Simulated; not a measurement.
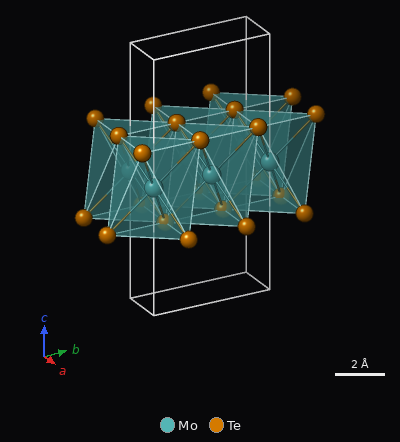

Figure 1. The input geometry (polyhedral view of the 1 × 2 repeat of the cell, with the vacuum cut short, seen slightly off an axis; polyhedra are completed across the faces of the cell). An atom can appear more than once, as a periodic image.

# Single-point calculation, with input and output: MoTe₂

- system: MoTe₂ (slab, 3 atoms in the cell)
- method: DFT, PBE, dispersion d3bj, plane waves, PAW, PAW set soft_1, spin-polarised

Input
```yaml
crystal:
  lattice:
    - [3.4444289654, 0.0, 0.0]
    - [-1.7222144827, 2.9829629856, 0.0]
    - [0.0, 0.0, 32.0]
  atoms:
    - { symbol: Mo, position: [0.0, 0.0, 0.5], spin: 3.0 }
    - { symbol: Te, position: [0.3333333333, 0.6666666667, 0.558676667], spin: 3.0 }
    - { symbol: Te, position: [0.6666666667, 0.3333333333, 0.441323333], spin: 3.0 }
  periodic: [true, true, false]
kpoints:
  mp_grid: { grid: [12, 12, 1] }
hamiltonian:
  xc: pbe
  pseudopotentials: { kind: paw, paw: { folder: soft_1 } }
  dispersion: d3bj
scf:
  occupations: { method: fermi_dirac, width: 0.01 }
output:
  forces: true
  eigenvalues: true
  stress: true
magnetization:
  spin_polarized: true
```

Run on 2 threads of Intel Xeon (Emerald Rapids), 192 GiB of memory available, shared host.

Launched with:
```bash
dft run input.yaml --threads 2 --pin off --max-ram 6144MiB --backend cpu --events-out ev --progress --plain --runs-dir out
```

Output
```
Warning: where an SCF of this run starts from atoms to list the orders of its open shells, Te (sites 1, 2, from 0) starts with 2.00 μB on its 5p shell, in the place of the 3.00 μB that the deck gives it: its open shells can hold no more by Hund's first rule. To start from spheres of the given moment, type scf.initial_density.shell_occupations: []
Engine: dft, x86_64-unknown-linux-gnu
Pseudopotentials: kind: paw
Pseudopotential: Mo, paw, valence charge 14, recommended cutoff 420 eV (normal), [file]
Pseudopotential: Te, paw, valence charge 16, recommended cutoff 420 eV (normal), [file]
Functional definition: PBE
  parameter kappa = 0.804
  parameter beta = 0.06672455060314922
  exchange = pbe_x(kappa = kappa, mu = beta*pi^2/3)
  correlation = pbe_c(beta = beta)
Crystal: 3 atoms, lattice volume = 328.787 Å³
Basis set: ecut = 420 eV, 6371 PW (Γ), exchange–correlation on 48×48×432 points (8 copies of the dense FFT grid, shifted against one another)
Bands: 33, of which v1, the nominal top of the filled ones, is band 23 counted from 1 (22 counted from 0)
Symmetry: 12 space group operations
Space group: P-3m1 (ITA 164), of the structure as read, at distance tolerance 6.9e-5 Å
Magnetic group: BNS 164.85 (UNI 1315), of the structure as read, at distance tolerance 6.9e-5 Å
k-points: 19 of 144
Non-local potential: Mo, projectors of the file, l = 0: 3, l = 1: 2, l = 2: 2, l = 3: 1
Non-local potential: Te, projectors of the file, l = 0: 2, l = 1: 2, l = 2: 2, l = 3: 1
PAW form: soft (Blöchl's): semilocal exchange-correlation on the pseudo side does not see the compensation charge
PAW one-centre angular grid: Mo, 590 points (default); XC on 64 Gauss nodes
PAW one-centre angular grid: Te, 590 points (default); XC on 64 Gauss nodes
Initial density: superposition of atomic densities (neutral atoms: chi_scale 0, normalization atom)
Starting moments: Σ|m| = 9 μB on 3 of 3 sites
Initial wavefunctions: pseudopotential atomic-orbital guess
Functional: x = pbe(κ = 0.804, μ = 0.2195149727645171), c = pbe(β = 0.06672455060314922)
SCF iter   1: F=—  HF=-18918.080881 eV  |F-HF|=—  |Δ(HF+E_count)|=         —  Δρ=3.37e-2 (↑3.37e-2 ↓2.69e-2)  dr2=1.83e0  dr2_m=2.55e0  M=0.472 μB ∫|m|=0.534 μB  β_m=0.30  ethr=3.10e-3  ⟨swp⟩=21.4  Hψ=11231  notcnv=0
Mixer restart at iter 1: flushing history
preconditioner: auto → Resta (q_TF=auto, 1.966 Å⁻¹)  ε∞=1.8  [insulator: Δε(μ)=0.037 eV  Ē_g=9.633 eV  σ=0.010 eV  W_gap=0.61  n_scr=20 (ndim 8)  ℏωp=8.7 eV  f_vac=0.746  D(μ)=3.75/eV (n_scr^D=14)  ε∞_Penn≈1.8  vacuum switching on, ρ_ref=6.7e-3 e/Å³]
spin=Collinear: Resta preconditioning applied to the charge; magnetization (m = ρ↑ − ρ↓) channel mixes plain (no charge-response kernel on spin).
SCF iter   2: F=—  HF=-18917.648544 eV  |F-HF|=—  |Δ(HF+E_count)|=   4.32e-1  Δρ=2.39e-2 (↑2.39e-2 ↓1.98e-2)  dr2=5.23e-1  dr2_m=1.35e0  M=0.284 μB ∫|m|=0.352 μB  β_m=0.60  ethr=3.10e-3  ⟨swp⟩=3.0  Hψ=2178  notcnv=0  defer=117
SCF iter   3: F=—  HF=-18917.668033 eV  |F-HF|=—  |Δ(HF+E_count)|=   1.95e-2  Δρ=4.35e-3 (↑2.55e-3 ↓4.35e-3)  dr2=1.96e-1  dr2_m=2.36e-2  M=0.051 μB ∫|m|=0.073 μB  β_m=0.58  ethr=1.14e-3  ⟨swp⟩=3.5  Hψ=2697  notcnv=0  defer=130
SCF iter   4: F=—  HF=-18917.650431 eV  |F-HF|=—  |Δ(HF+E_count)|=   1.76e-2  Δρ=1.80e-3 (↑1.80e-3 ↓8.96e-4)  dr2=5.60e-2  dr2_m=3.14e-3  M=0.027 μB ∫|m|=0.039 μB  β_m=0.52  ethr=4.27e-4  ⟨swp⟩=4.7  Hψ=2867  notcnv=0  defer=123
SCF iter   5: F=—  HF=-18917.649439 eV  |F-HF|=—  |Δ(HF+E_count)|=   9.92e-4  Δρ=6.09e-4 (↑6.09e-4 ↓3.71e-4)  dr2=3.57e-3  dr2_m=5.38e-4  M=0.020 μB ∫|m|=0.028 μB  β_m=0.69  ethr=1.22e-4  ⟨swp⟩=3.3  Hψ=2097  notcnv=0  defer=122
SCF iter   6: F=—  HF=-18917.649426 eV  |F-HF|=—  |Δ(HF+E_count)|=   1.29e-5  Δρ=2.13e-4 (↑2.13e-4 ↓1.20e-4)  dr2=2.69e-4  dr2_m=7.08e-5  M=0.010 μB ∫|m|=0.013 μB  β_m=0.77  ethr=7.75e-6  ⟨swp⟩=4.1  Hψ=2428  notcnv=0  defer=122
SCF iter   7: F=—  HF=-18917.649436 eV  |F-HF|=—  |Δ(HF+E_count)|=   1.01e-5  Δρ=5.44e-5 (↑5.23e-5 ↓5.44e-5)  dr2=7.26e-7  dr2_m=8.31e-6  M=0.004 μB ∫|m|=0.005 μB  β_m=0.88  ethr=5.85e-7  ⟨swp⟩=3.7  Hψ=2631  notcnv=0  defer=122
SCF iter   8: F=—  HF=-18917.649440 eV  |F-HF|=—  |Δ(HF+E_count)|=   3.39e-6  Δρ=1.26e-5 (↑1.26e-5 ↓8.85e-6)  dr2=5.19e-7  dr2_m=1.63e-7  M=0.000 μB ∫|m|=0.001 μB  β_m=0.83  ethr=1.58e-9  ⟨swp⟩=5.2  Hψ=3635  notcnv=0  defer=122
SCF iter   9: F=—  HF=-18917.649440 eV  |F-HF|=—  |Δ(HF+E_count)|=   3.95e-8  Δρ=3.59e-6 (↑3.59e-6 ↓2.67e-6)  dr2=3.37e-8  dr2_m=1.93e-8  M=0.000 μB ∫|m|=0.000 μB  β_m=0.91  ethr=1.13e-9  ⟨swp⟩=2.6  Hψ=2274  notcnv=0  defer=122
SCF iter  10: F=—  HF=-18917.649440 eV  |F-HF|=—  |Δ(HF+E_count)|=   3.85e-8  Δρ=9.74e-7 (↑9.74e-7 ↓6.54e-7)  dr2=1.22e-8  dr2_m=1.17e-9  M=0.000 μB ∫|m|=0.000 μB  β_m=0.96  ethr=7.32e-11  ⟨swp⟩=3.4  Hψ=2592  notcnv=0  defer=122
SCF iter  11: F=—  HF=-18917.649440 eV  |F-HF|=—  |Δ(HF+E_count)|=   2.48e-9  Δρ=2.97e-7 (↑2.97e-7 ↓2.20e-7)  dr2=4.65e-10  dr2_m=1.17e-10  M=0.000 μB ∫|m|=0.000 μB  β_m=0.95  ethr=2.64e-11  ⟨swp⟩=4.0  Hψ=2802  notcnv=0  defer=122
SCF iter  12: F=-18917.649440 eV  HF=-18917.649440 eV  |F-HF|=3.71e-10  |Δ(HF+E_count)|=  6.18e-11  Δρ=1.11e-7 (↑9.82e-8 ↓1.11e-7)  dr2=3.38e-10  dr2_m=2.43e-12  M=0.000 μB ∫|m|=0.000 μB  ethr=1.01e-12  ⟨swp⟩=16.4  Hψ=7283  notcnv=0
SCF 1 converged in 12 iterations: F = -18917.649440 eV  dr2 = 3.38e-10
  greatest PAW one-centre occupation: 0.999 electrons in one spin orbital (limit 2), on the Mo atom at site 0 (counted from 0), in its partial waves of l = 0
```

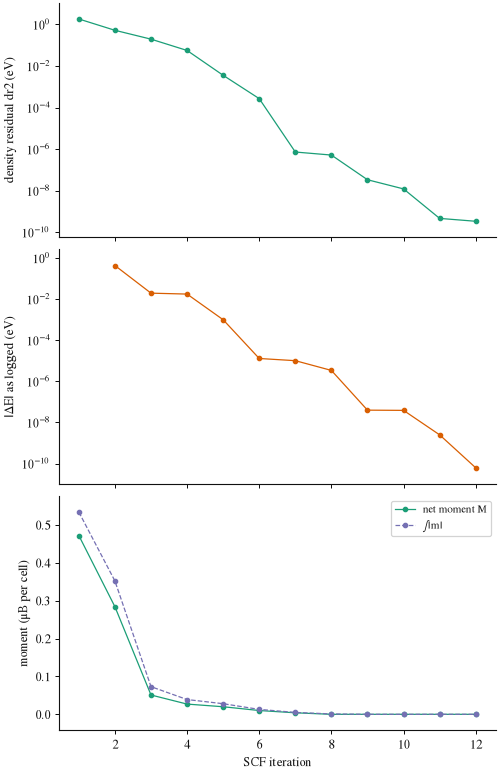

Figure 2. Convergence of the self-consistent field: density residual dr2, size of the energy change and magnetic moment against the SCF iteration. The residual falls at every step. The net moment goes from 0.5 to 0.0 μB per cell, and ∫|m| falls to zero.

```
WARN: the starting moments were not kept: the SCF closed with an absolute magnetisation of 3.2e-6 μB, where they sum to 9 μB in size (3 sites). That is at most 0.1 of that sum. Measured as dr2_m measures the in/out step, that magnetisation stands 2.1e-12 eV from none, at or under the dr2_threshold of 1.0e-7 eV: it is no larger than a step whose dr2_m would equal this threshold. The system may hold no moment; this SCF shows only that its start led to no more than that. To try another start: raise the starting moments (crystal.atoms[].spin, magnetization.per_species, magnetization.initial_magnetization, or on a non-collinear deck that types none of these the spinor_matrix: blocks that start its atoms; where the total moment is fixed, keep their sum and leave initial_magnetization as it is; typed ones take the place of any that the run laid by itself, positive ones on a crystal's lanthanoids without a Hubbard term where scf.initial_density.shell_occupations: [] is typed) or, if the notice of its spin-set hold's release reads "site moments contracting" or "site moments show no strong build", lengthen the hold (scf.mixing.spin_hold: { on: { confirm: 4 } }). Each may lead to a state that holds a moment. A second SCF, from the converged charge density, with the starting moments and any scf.initial_density.shell_occupations laid on it anew, would have followed, and was not run: the deck does not ask for one (magnetization.retry_lost_moments is false, the default). To let it run, set magnetization.retry_lost_moments: true and run the deck again, where that key's refused combinations let it; where memory then withholds it, that run's warning says so.
SCF converged after 12 iterations
Magnetization: 0.0000 μB (23.0000 up, 23.0000 down)
Absolute magnetization: 0.0000 μB (∫|ρ↑−ρ↓|, with the PAW one-centre terms)
Spin contamination: 0.0000 ħ² per cell (⟨S²⟩ above its minimum at these occupations)
Per-site moments (μB) at R_I (Å): [(1.8517428530114518e-6, 1.128191575686684), (-2.064132975185175e-8, 1.128191575686684), (-2.0641329807323065e-8, 1.1281915756866843)]
Free energy (F): -18917.649440 eV
Harris-Foulkes:  -18917.649440 eV  (|F-HF|=3.71e-10)
Internal energy: -18917.648890 eV  (E = F + TS)
E sigma→0 (E₀):  -18917.649165 eV
Entropy (-TS):   -0.000549 eV (-0.183 meV/atom)
Fermi energy:    -4.139230 eV
--- Per-component energies (eV) ---
  E_band       = -1360.808928
  E_kinetic    = 767.644911
  E_local      = -117586.709906  (includes V_loc(G=0)·N_el)
  E_nonlocal   = 282.373014
  E_hartree    = 58276.434225
  E_xc         = -420.879150
  E_vxc        = -423.275209  (∫ρ·V_xc dr)
  E_paw        = -12555.806195  (= ΣΔE_a)
  E_vpaw       = -953.708393  (= ΣTr[D̂ρ^β])
  E_aug_tail   = 0.000231  (compensation charges beyond the density's cutoff)
  E_ewald      = 52320.522195
  E_disp       = -1.228216  (pairwise vdW)
  E_smearing   = -0.000549  (= −TS)
  E_closure    = -0.000000  (closes the sum)
  Σ components = -18917.649440   (vs F -18917.649440, Δ=0.00e0)
--- Forces (eV/Å), atoms counted from 1 ---
  atom   1  Mo     0.00000000    -0.00000000     0.00000000
  atom   2  Te    -0.00000000     0.00000000    -0.00003459
  atom   3  Te     0.00000000     0.00000000     0.00003459
  max |Σ_I F_I| component: 2.10e-30 eV/Å
--- 2D stress c σ (N/m, compression-positive) ---
       -0.000918       0.000000       0.000000
        0.000000      -0.000918       0.000000
        0.000000       0.000000       0.000000
  P = ½ c Tr σ = -0.0009 N/m
--- Band table (eV; the first three rows and the last of 38) ---
  k-point 0 ↑: bands = ["-65.4783", "-41.4303", "-41.4303", "-41.4231", "-41.4231", "-41.3490", "-41.3490", "-41.3427", "-41.3427", "-41.3238", "-41.3227", "-39.6207", "-39.4860", "-39.4860", "-17.6277", "-16.8659", "-9.9183", "-7.1018", "-6.5077", "-6.5077", "-5.6396", "-4.8819", "-4.8819", "-2.4966", "-2.4966", "-0.7353 (-0.7364°)", "-0.4983 (-0.5020°)", "-0.4315 (-0.4315°)", "-0.4315 (-0.4315°)", "0.5246", "0.6439", "1.7470", "1.9204"]
  k-point 1 ↑: bands = ["-65.4775", "-41.4299", "-41.4284", "-41.4239", "-41.4213", "-41.3497", "-41.3497", "-41.3446", "-41.3428", "-41.3230", "-41.3218", "-39.6160", "-39.4970", "-39.4882", "-17.5198", "-16.7911", "-9.7905", "-7.3984", "-6.4624", "-6.3437", "-5.6457", "-5.0606", "-5.0028", "-2.9581", "-2.4831", "-1.1269 (-1.1269°)", "-0.6091 (-0.6091°)", "-0.5917 (-0.5929°)", "-0.3573 (-0.3614°)", "0.6481", "0.7658", "1.8706", "2.1219"]
  k-point 2 ↑: bands = ["-65.4753", "-41.4288", "-41.4265", "-41.4230", "-41.4164", "-41.3532", "-41.3516", "-41.3478", "-41.3430", "-41.3209", "-41.3192", "-39.6031", "-39.5269", "-39.4943", "-17.2043", "-16.5734", "-9.4251", "-7.8970", "-6.4432", "-6.3968", "-5.9373", "-5.3966", "-5.2043", "-3.5577", "-2.5691", "-2.1048", "-0.9037 (-0.9037°)", "-0.2568 (-0.2579°)", "0.0207 (0.0160°)", "0.9853", "1.1270", "2.1230", "2.5141"]
  k-point 18 ↓: bands = ["-65.4645", "-41.4295", "-41.4085", "-41.4085", "-41.4082", "-41.3642", "-41.3609", "-41.3609", "-41.3479", "-41.3093", "-41.3093", "-39.5958", "-39.5958", "-39.5418", "-14.9598", "-14.9598", "-9.3589", "-9.1525", "-9.1525", "-8.0291", "-7.2860", "-7.2860", "-4.0556", "-4.0556", "-3.4293", "-1.6936", "-1.6936", "0.1807", "2.1814", "2.1814", "2.3993", "4.1933", "4.1933"]
  ° read free of the cell's end (the report's vacuum.weakly_bound_levels)
```

Summary

- outcome: converged
- electrons treated: 46
- free energy: −18917.6494 eV
- Fermi energy: −4.139 eV
- gap on the k-point mesh: none (metallic)
- net moment of the cell: 0.00 μB
- integrated absolute moment: 0.00 μB
- largest force (length of the vector): under 0.001 eV/Å
- wall time: 14 s (CPU time 25 s)
- peak memory: 0.78 GiB

Notes

Settings chosen away from the usual ones: scf.occupations.method set to fermi_dirac (from gaussian); magnetization set to {"spin_polarized": true}; basis.ecutwfc removed. Warnings of the run: some starting moments were not kept.
